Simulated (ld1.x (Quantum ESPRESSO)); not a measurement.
**A TM potential for Sn, from input to tests**

Do these settings give a usable potential? It is generated, then checked for transferability, scattering, ghosts and hardness.

The numbers are computed with ld1.x (Quantum ESPRESSO) 7.5 (PBE, scalar-relativistic, spin-unpolarised reference atom).

### 1 Starting point

Typed settings, in words:

```json
{"element": "tin (Sn, Z = 50)", "type": "norm-conserving Troullier–Martins (Kleinman–Bylander form)", "frozen core": "[Ar] 3d10", "valence charge": "22", "reference configuration": "4s2 4p6 4d10 5s2 5p0 (charge +2)", "partial waves": "4s (bound): rc 1.00 bohr; 4p (bound): rc 1.05 bohr; 4d (bound): rc 1.70 bohr", "occupied shells without a wave": "5s", "local potential": "the d channel", "core correction": "Bessel-smoothed model core inside 0.80 bohr"}
```

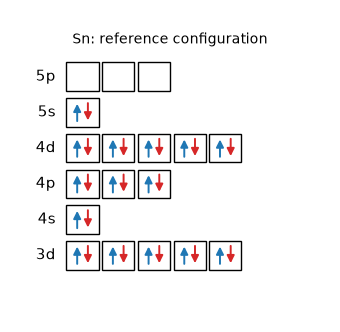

The outer shells as boxes. The arrows follow Hund's rule for the drawing; the calculation itself is spin-unpolarised.

The nodes and maxima of the atom's own shells, from an earlier all-electron run, set the scale for the radii.

All-electron outer shells of the reference configuration (PBE, scalar-relativistic, ld1.x):

```json
{"shell": "3d", "level (eV)": "-490.93", "outermost node (bohr)": "–", "outermost maximum (bohr)": "0.25"}
{"shell": "4s", "level (eV)": "-151.39", "outermost node (bohr)": "0.40", "outermost maximum (bohr)": "0.74"}
{"shell": "4p", "level (eV)": "-107.15", "outermost node (bohr)": "0.41", "outermost maximum (bohr)": "0.79"}
{"shell": "4d", "level (eV)": "-43.21", "outermost node (bohr)": "0.39", "outermost maximum (bohr)": "0.88"}
{"shell": "5s", "level (eV)": "-26.09", "outermost node (bohr)": "0.98", "outermost maximum (bohr)": "1.94"}
{"shell": "5p", "level (eV)": "-17.79", "outermost node (bohr)": "1.08", "outermost maximum (bohr)": "2.31"}
{"shell": "4f", "level (eV)": "-4.28", "outermost node (bohr)": "–", "outermost maximum (bohr)": "5.21"}
```

### 2 The generation run

Sn.in

```
 &input
   title='Sn', zed=50., rel=1, dft='PBE', iswitch=3,
   config='[Kr] 4d10 5s2 5p0',
   nld=3, rlderiv=1.85, eminld=-13.0, emaxld=5.0, deld=0.04
 /
 &inputp
   pseudotype=2, tm=.true., lloc=2,
   nlcc=.true., new_core_ps=.true., rcore=0.80,
   file_pseudopw='Sn.UPF', file_wfcaegen='ae.wfc', file_wfcncgen='nc.wfc', file_beta='beta', file_chi='chi'
 /
3
4S  1  0   2.00   0.00  1.00  1.00  0.0
4P  2  1   6.00   0.00  1.05  1.05  0.0
4D  3  2  10.00   0.00  1.70  1.70  0.0
 &test
   configts(1)='4s2 4p6 4d10 5s2 5p0'
 /
```

Command:

```sh
$ ld1.x < Sn.in > Sn.out
```

What the program wrote to Sn.out (without the banner and most projector matrices):

```text
     Program LD1 v.7.5
     --------------------------- All-electron run ----------------------------

     Sn
     scalar relativistic calculation

     atomic number is 50.00
     dft =PBE   lsd =0 sic =0 latt =0  beta=0.20 tr2=1.0E-14
     Exchange-correlation= PBE
                           (   1   4   3   4   0   0   0)
     mesh =1243 r(mesh) = 100.78374 a.u. xmin = -7.00 dx = 0.01250
     1 Ry =  13.60569312 eV, c = 137.03599908

     n l     nl                  e(Ry)          e(Ha)          e(eV)
     1 0     1S 1( 2.00)     -2133.8080     -1066.9040    -29031.9369
     2 0     2S 1( 2.00)      -323.2215      -161.6108     -4397.6527
     2 1     2P 1( 6.00)      -290.2836      -145.1418     -3949.5100
     3 0     3S 1( 2.00)       -63.4117       -31.7058      -862.7597
     3 1     3P 1( 6.00)       -52.6487       -26.3243      -716.3216
     4 0     4S 1( 2.00)       -11.1266        -5.5633      -151.3854
     4 1     4P 1( 6.00)        -7.8756        -3.9378      -107.1526
     3 2     3D 1(10.00)       -36.0828       -18.0414      -490.9322
     4 2     4D 1(10.00)        -3.1758        -1.5879       -43.2083
     5 0     5S 1( 2.00)        -1.9176        -0.9588       -26.0907
     5 1     5P 1( 0.00)        -1.3077        -0.6538       -17.7915

     final scf error:  5.0E-15 reached in  22 iterations

     Etot =  -12352.880119 Ry,   -6176.440059 Ha, -168069.496084 eV

     Ekin =   12897.704666 Ry,    6448.852333 Ha,  175482.211679 eV
     Encl =  -29810.617128 Ry,  -14905.308564 Ha, -405594.108456 eV
     Eh   =    4888.687094 Ry,    2444.343547 Ha,   66513.976379 eV
     Exc  =    -328.654751 Ry,    -164.327375 Ha,   -4471.575685 eV

     normalization and overlap integrals

     s(1S/1S) =  1.000000  <r> =   0.0291  <r2> =    0.0011  r(max) =   0.0188
     s(2S/2S) =  1.000000  <r> =   0.1255  <r2> =    0.0186  r(max) =   0.1054
     s(2P/2P) =  1.000000  <r> =   0.1096  <r2> =    0.0147  r(max) =   0.0853
     s(3S/3S) =  1.000000  <r> =   0.3393  <r2> =    0.1317  r(max) =   0.3090
     s(3P/3P) =  1.000000  <r> =   0.3377  <r2> =    0.1323  r(max) =   0.3013
     s(4S/4S) =  1.000000  <r> =   0.8185  <r2> =    0.7581  r(max) =   0.7412
     s(4P/4P) =  1.000000  <r> =   0.8856  <r2> =    0.8962  r(max) =   0.7890
     s(3D/3D) =  1.000000  <r> =   0.3146  <r2> =    0.1175  r(max) =   0.2498
     s(4D/4D) =  1.000000  <r> =   1.0912  <r2> =    1.4108  r(max) =   0.8829
     s(5S/5S) =  1.000000  <r> =   2.2162  <r2> =    5.5337  r(max) =   1.9406
     s(5P/5P) =  1.000000  <r> =   2.6767  <r2> =    8.1050  r(max) =   2.3117

     ------------------------ End of All-electron run ------------------------

     --------------------- Generating NC pseudopotential ---------------------

      Generating local pot.: lloc=2, matching radius rcloc =   1.7000

      Computing core charge for nlcc:

       r > 0.81 : true rho core
      Core charge pseudized with two Bessel functions
      Integrated core pseudo-charge :   6.03

      Wfc   4S  rcut= 0.988  Using Troullier-Martins method

      Wfc   4P  rcut= 1.039  Using Troullier-Martins method

     ------------------- End of pseudopotential generation -------------------

     [... the all-electron block is printed once more ...]


     Computing logarithmic derivative in   1.85753
     Computing logarithmic derivative in   1.85753
     Computing the partial wave expansion
     R is outside the sphere for l=    0 j= 0.00
     R is outside the sphere for l=    1 j= 0.00
       no projector for channel:   2

     ---------------------- Testing the pseudopotential ----------------------

     Sn
     scalar relativistic calculation

     atomic number is 50.00   valence charge is 22.00
     dft =PBE   lsd =0 sic =0 latt =0  beta=0.20 tr2=1.0E-14
     mesh =1243 r(mesh) = 100.78374 xmin = -7.00 dx = 0.01250

     n l     nl             e AE (Ry)        e PS (Ry)    De AE-PS (Ry)
     1 0     4S   1( 2.00)      -11.12662      -11.12675        0.00012
     2 1     4P   1( 6.00)       -7.87557       -7.87568        0.00011
     3 2     4D   1(10.00)       -3.17575       -3.17576        0.00001
     2 0     5S   1( 2.00)       -1.91763       -1.92924        0.01161  !
     3 1     5P   1( 0.00)       -1.30765       -1.29676       -0.01089  !

     eps = 7.0E-15  iter = 15

     Etot =  -12352.880119 Ry,   -6176.440059 Ha, -168069.496084 eV
     Etotps =  -437.259433 Ry,    -218.629717 Ha,   -5949.217666 eV

     Ekin =     152.175630 Ry,      76.087815 Ha,    2070.454926 eV
     Encl =    -889.024285 Ry,    -444.512143 Ha,  -12095.791603 eV
     Ehrt =     329.859344 Ry,     164.929672 Ha,    4487.965008 eV
     Ecxc =     -49.845529 Ry,     -24.922764 Ha,    -678.182966 eV
     (Ecc =     -11.607615 Ry,      -5.803808 Ha,    -157.929654 eV)
     Epseu=      19.575406 Ry,       9.787703 Ha,     266.336968 eV

     ---------------------- End of pseudopotential test ----------------------
```

Wall time 1.6 s (1 thread, shared host). This counts the later configuration tests of the new file too.

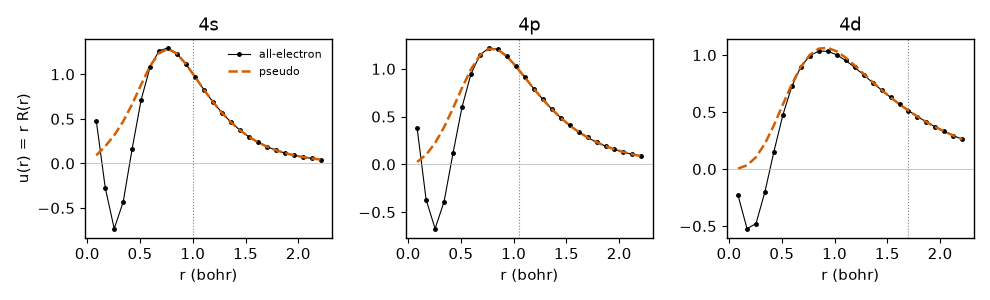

Bound waves of the atom and their pseudo partners (4s, 4p, 4d), with the matching radii dotted. The curves join 26 sampled radii, too few to resolve the innermost nodes.

### 3 Testing the new file in other configurations

Sn.test.in

```
 &input
   title='Sn', zed=50., rel=1, dft='PBE', iswitch=2,
   config='[Kr] 4d10 5s2 5p0'
 /
 &test
   file_pseudo='Sn.UPF', nconf=8,
   configts(1)='4s2 4p6 4d10 5s2 5p0',
   configts(2)='4s2 4p6 4d10 5s2 5p2',
   configts(3)='4s2 4p6 4d10 5s2 5p1',
   configts(4)='4s2 4p6 4d10 5s1 5p0',
   configts(5)='4s2 4p6 4d10 5s2 5p2.3',
   configts(6)='4s2 4p5 4d10 5s2 5p2',
   configts(7)='4s2 4p6 4d10 5s0 5p0',
   configts(8)='4s2 4p6 4d10 5s2 5p1.5'
 /
```

Command:

```sh
$ ld1.x < Sn.test.in > Sn.test.out
```

Sn.test.out, the pseudopotential blocks, each with the warnings that came before it:

```text
     ---------------------- Testing the pseudopotential ----------------------

     Sn
     scalar relativistic calculation

     atomic number is 50.00   valence charge is 22.00
     dft =PBE   lsd =0 sic =0 latt =0  beta=0.20 tr2=1.0E-14
     mesh =1243 r(mesh) = 100.78374 xmin = -7.00 dx = 0.01250

     n l     nl             e AE (Ry)        e PS (Ry)    De AE-PS (Ry)
     1 0     4S   1( 2.00)      -11.12662      -11.12675        0.00012
     2 1     4P   1( 6.00)       -7.87557       -7.87568        0.00011
     3 2     4D   1(10.00)       -3.17575       -3.17576        0.00001
     2 0     5S   1( 2.00)       -1.91763       -1.92924        0.01161  !
     3 1     5P   1( 0.00)       -1.30765       -1.29677       -0.01089  !

     eps = 4.4E-15  iter = 13

     Etot =  -12352.880119 Ry,   -6176.440059 Ha, -168069.496083 eV
     Etotps =  -437.259440 Ry,    -218.629720 Ha,   -5949.217756 eV

     Ekin =     152.175626 Ry,      76.087813 Ha,    2070.454862 eV
     Encl =    -889.024289 Ry,    -444.512145 Ha,  -12095.791659 eV
     Ehrt =     329.859347 Ry,     164.929673 Ha,    4487.965045 eV
     Ecxc =     -49.845529 Ry,     -24.922764 Ha,    -678.182969 eV
     (Ecc =     -11.607615 Ry,      -5.803808 Ha,    -157.929654 eV)
     Epseu=      19.575406 Ry,       9.787703 Ha,     266.336965 eV

     ---------------------- End of pseudopotential test ----------------------

     ---------------------- Testing the pseudopotential ----------------------

     Sn
     [...]
     n l     nl             e AE (Ry)        e PS (Ry)    De AE-PS (Ry)
     1 0     4S   1( 2.00)       -9.84368       -9.84639        0.00271
     2 1     4P   1( 6.00)       -6.59284       -6.59572        0.00288
     3 2     4D   1(10.00)       -1.89914       -1.90148        0.00234
     2 0     5S   1( 2.00)       -0.77532       -0.77128       -0.00404
     3 1     5P   1( 2.00)       -0.27151       -0.24818       -0.02333  !

     eps = 5.6E-15  iter = 19

     Etot =  -12354.410875 Ry,   -6177.205437 Ha, -168090.323077 eV
     Etotps =  -438.750603 Ry,    -219.375302 Ha,   -5969.506064 eV
     dEtot_ae =      -1.530756 Ry
     dEtot_ps =      -1.491163 Ry,   Delta E=      -0.039593 Ry

     [...]
     ---------------------- End of pseudopotential test ----------------------

     ---------------------- Testing the pseudopotential ----------------------

     Sn
     [...]
     n l     nl             e AE (Ry)        e PS (Ry)    De AE-PS (Ry)
     1 0     4S   1( 2.00)      -10.43088      -10.42955       -0.00133
     2 1     4P   1( 6.00)       -7.18006       -7.17889       -0.00118
     3 2     4D   1(10.00)       -2.48469       -2.48314       -0.00155
     2 0     5S   1( 2.00)       -1.30909       -1.30825       -0.00084
     3 1     5P   1( 1.00)       -0.75374       -0.73237       -0.02137  !

     eps = 3.1E-15  iter = 21

     Etot =  -12353.905608 Ry,   -6176.952804 Ha, -168083.448573 eV
     Etotps =  -438.268489 Ry,    -219.134244 Ha,   -5962.946561 eV
     dEtot_ae =      -1.025489 Ry
     dEtot_ps =      -1.009049 Ry,   Delta E=      -0.016441 Ry

     [...]
     ---------------------- End of pseudopotential test ----------------------

     Warning: n=1, l=0 expected 0 nodes, found 1
     ---------------------- Testing the pseudopotential ----------------------

     Sn
     [...]
     n l     nl             e AE (Ry)        e PS (Ry)    De AE-PS (Ry)
     1 0     4S   1( 2.00)      -12.01256      -12.03393        0.02137  !
     2 1     4P   1( 6.00)       -8.76001       -8.77972        0.01972  !
     3 2     4D   1(10.00)       -4.04706       -4.06452        0.01746  !
     2 0     5S   1( 1.00)       -2.64311       -2.67966        0.03654  !
     3 1     5P   1( 0.00)       -1.96962       -1.97665        0.00703  !

     eps = 1.4E-15  iter = 14

     Etot =  -12350.603760 Ry,   -6175.301880 Ha, -168038.524645 eV
     Etotps =  -434.958912 Ry,    -217.479456 Ha,   -5917.917481 eV
     dEtot_ae =       2.276359 Ry
     dEtot_ps =       2.300528 Ry,   Delta E=      -0.024169 Ry

     [...]
     ---------------------- End of pseudopotential test ----------------------

     ---------------------- Testing the pseudopotential ----------------------

     Sn
     [...]
     n l     nl             e AE (Ry)        e PS (Ry)    De AE-PS (Ry)
     1 0     4S   1( 2.00)       -9.69586       -9.70231        0.00644  !
     2 1     4P   1( 6.00)       -6.44499       -6.45160        0.00661  !
     3 2     4D   1(10.00)       -1.75141       -1.75742        0.00602  !
     2 0     5S   1( 2.00)       -0.63645       -0.63453       -0.00192
     3 1     5P   1( 2.30)       -0.14657       -0.12542       -0.02115  !

     eps = 3.0E-15  iter = 22

     Etot =  -12354.473285 Ry,   -6177.236643 Ha, -168091.172217 eV
     Etotps =  -438.806306 Ry,    -219.403153 Ha,   -5970.263946 eV
     dEtot_ae =      -1.593166 Ry
     dEtot_ps =      -1.546866 Ry,   Delta E=      -0.046300 Ry

     [...]
     ---------------------- End of pseudopotential test ----------------------

     ---------------------- Testing the pseudopotential ----------------------

     Sn
     [...]
     n l     nl             e AE (Ry)        e PS (Ry)    De AE-PS (Ry)
     1 0     4S   1( 2.00)      -11.06031      -11.05939       -0.00092
     2 1     4P   1( 5.00)       -7.77986       -7.77824       -0.00161
     3 2     4D   1(10.00)       -3.00090       -2.99319       -0.00771  !
     2 0     5S   1( 2.00)       -1.48914       -1.49348        0.00434
     3 1     5P   1( 2.00)       -0.87330       -0.84499       -0.02831  !

     eps = 2.8E-15  iter = 20

     Etot =  -12347.243128 Ry,   -6173.621564 Ha, -167992.800913 eV
     Etotps =  -431.577887 Ry,    -215.788944 Ha,   -5871.916289 eV
     dEtot_ae =       5.636991 Ry
     dEtot_ps =       5.681553 Ry,   Delta E=      -0.044562 Ry

     [...]
     ---------------------- End of pseudopotential test ----------------------

     ---------------------- Testing the pseudopotential ----------------------

     Sn
     [...]
     n l     nl             e AE (Ry)        e PS (Ry)    De AE-PS (Ry)
     1 0     4S   1( 2.00)      -12.96001      -13.00869        0.04868  !
     2 1     4P   1( 6.00)       -9.70479       -9.74977        0.04498  !
     3 2     4D   1(10.00)       -4.97482       -5.01457        0.03974  !
     2 0     5S   1( 0.00)       -3.40799       -3.47385        0.06586  !
     3 1     5P   1( 0.00)       -2.67002       -2.70292        0.03290  !

     eps = 4.5E-15  iter = 13

     Etot =  -12347.581115 Ry,   -6173.790558 Ha, -167997.399466 eV
     Etotps =  -431.885572 Ry,    -215.942786 Ha,   -5876.102551 eV
     dEtot_ae =       5.299004 Ry
     dEtot_ps =       5.373868 Ry,   Delta E=      -0.074865 Ry

     [...]
     ---------------------- End of pseudopotential test ----------------------

     ---------------------- Testing the pseudopotential ----------------------

     Sn
     [...]
     n l     nl             e AE (Ry)        e PS (Ry)    De AE-PS (Ry)
     1 0     4S   1( 2.00)      -10.12137      -10.12098       -0.00038
     2 1     4P   1( 6.00)       -6.87056       -6.87035       -0.00020
     3 2     4D   1(10.00)       -2.17631       -2.17564       -0.00066
     2 0     5S   1( 2.00)       -1.03071       -1.02678       -0.00393
     3 1     5P   1( 1.50)       -0.50178       -0.47806       -0.02372  !

     eps = 6.5E-15  iter = 20

     Etot =  -12354.218616 Ry,   -6177.109308 Ha, -168087.707269 eV
     Etotps =  -438.570203 Ry,    -219.285101 Ha,   -5967.051589 eV
     dEtot_ae =      -1.338497 Ry
     dEtot_ps =      -1.310763 Ry,   Delta E=      -0.027735 Ry

     [...]
     ---------------------- End of pseudopotential test ----------------------
```

The tests as a table, with energies relative to 4s2 4p6 4d10 5s2 5p0. A star marks tests that logged a warning.

```csv
valence configuration,charge,ΔE all-electron (eV),error AE − PS (meV)
4s2 4p6 4d10 5s2 5p2,0,-20.827,-539
4s2 4p6 4d10 5s2 5p1,+1,-13.952,-224
4s2 4p6 4d10 5s1 5p0 *,+3,30.971,-329
4s2 4p6 4d10 5s2 5p2.3,-0.3,-21.676,-630
4s2 4p5 4d10 5s2 5p2,+1,76.695,-606
4s2 4p6 4d10 5s0 5p0,+4,72.097,-1019
4s2 4p6 4d10 5s2 5p1.5,+0.5,-18.211,-377
```

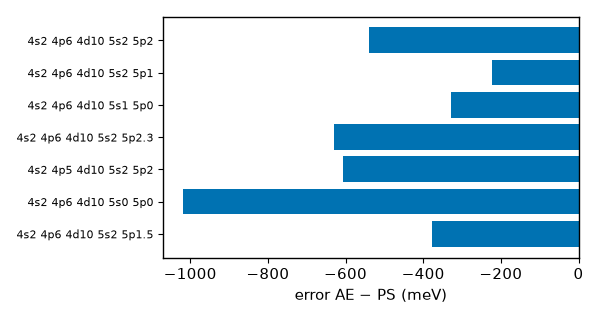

Error of the potential in each test configuration.

### 4 Does it scatter like the atom?

Taken from the files of the generation run. The phase is arctan(r·u′/u) with u = r·R, unwrapped, with energies in Ry. A pole is an energy at which the radial function vanishes at the test radius. The pseudo phase is shifted by a multiple of π to meet the all-electron one at the reference energy. Levels narrower than the energy grid can be missing from the poles. The last column is the largest difference on the grid between −1 and +1 Ry.

| channel | radius (bohr) | reference (Ry) | poles AE | poles PS | window around the reference with phases within 0.05 rad (Ry) | largest difference near zero (rad) |
| --- | --- | --- | --- | --- | --- | --- |
| s | 1.86 | -11.13 | -11.04, 4.14 | -11.04, 3.17 | below -1.7 | 0.073 |
| p | 1.86 | -7.88 | -7.68 | -7.68 | the whole range | 0.048 |
| d | 1.86 | -3.18 | -2.56 | -2.55 | below 1.3 | 0.033 |

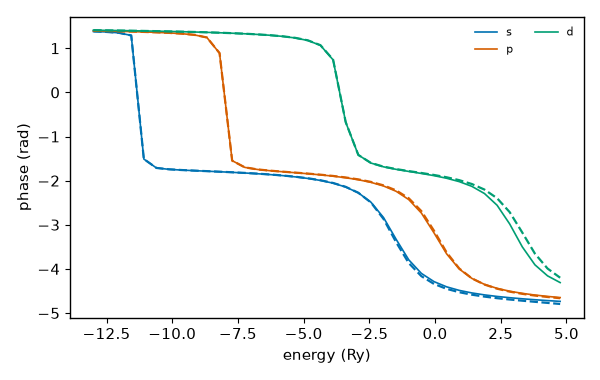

Phases by channel: all-electron solid, pseudo dashed.

### 5 Plane-wave convergence, by spherical Bessel functions

A separate test, outside the generator: the pseudo-atom's Hamiltonian at the reference potential is diagonalised in spherical Bessel functions j_l(qr) that vanish at 20 bohr, with q² up to the cutoff.

All-electron valence levels (Ry): 4s -11.1266, 5s -1.9176, 4p -7.8756, 5p -1.3076, 4d -3.1757. The lowest levels of each channel (Ry) by cutoff; the last column sums, over occupied levels, occupation times the distance from the level at 400 Ry. A positive value is a state of the box, at any cutoff.

| cutoff (Ry) | s #1 | s #2 | p #1 | p #2 | d #1 | f #1 | Σ f·Δε (mRy) |
| --- | --- | --- | --- | --- | --- | --- | --- |
| 8 | -9.7210 | -1.6463 | -4.4473 | -0.9099 | -1.0808 | -0.3081 | 44895.6 |
| 25 | -10.2532 | -1.8524 | -7.6288 | -1.2533 | -2.3009 | -0.3108 | 12128.7 |
| 50 | -10.9805 | -1.9011 | -7.7868 | -1.2909 | -3.1325 | -0.3116 | 1313.0 |
| 100 | -11.0826 | -1.9193 | -7.8713 | -1.2962 | -3.1755 | -0.3117 | 135.6 |
| 180 | -11.1243 | -1.9287 | -7.8749 | -1.2967 | -3.1757 | -0.3117 | 9.8 |
| 300 | -11.1266 | -1.9292 | -7.8756 | -1.2968 | -3.1757 | -0.3117 | 0.3 |
| 400 | -11.1266 | -1.9292 | -7.8756 | -1.2968 | -3.1757 | -0.3117 | 0.0 |

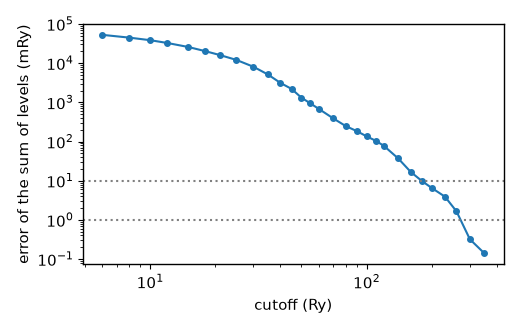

Occupation-weighted error of the valence levels against the cutoff; the dotted lines mark 10 and 1 mRy.

The sum stays within 10 mRy from 180 Ry and within 1 mRy from 300 Ry. The sum leaves out empty levels, which can need more. Ghost test: no level below the all-electron spectrum of its channel (s, p, d, f tested).

### 6 Results

```
                                                quantity                                value
               cutoffs for 10 and 1 mRy, occupied levels                    180 Ry and 300 Ry
                                            bound ghosts                           none found
                       largest miss of a reference level                         158 meV (5s)
                            largest test error (AE − PS)  -1019 meV, for 4s2 4p6 4d10 5s0 5p0
largest phase difference near zero energy, channels read                            0.073 rad
```

What this shows: Already in the reference configuration the 5s level is off by 158 meV; it has no partial wave or projector of its own. By total energies transferability is poor: the largest error is 1019 meV on 72.1 eV, for 4s2 4p6 4d10 5s0 5p0. That test lies far up in energy; among those under 40 eV, nearer to bonding, the largest error is 630 meV. By its cutoff, 180 Ry for the looser tolerance, it is very hard. The slowest level is 4s: taken alone it needs 260 Ry to come within 1 mRy, against 180 Ry for 4p. No bound ghost shows below the valence levels. Of the channels read, s scatters worst near zero energy, by up to 0.07 rad. These are tests on the free atom; a crystal test is still owed.
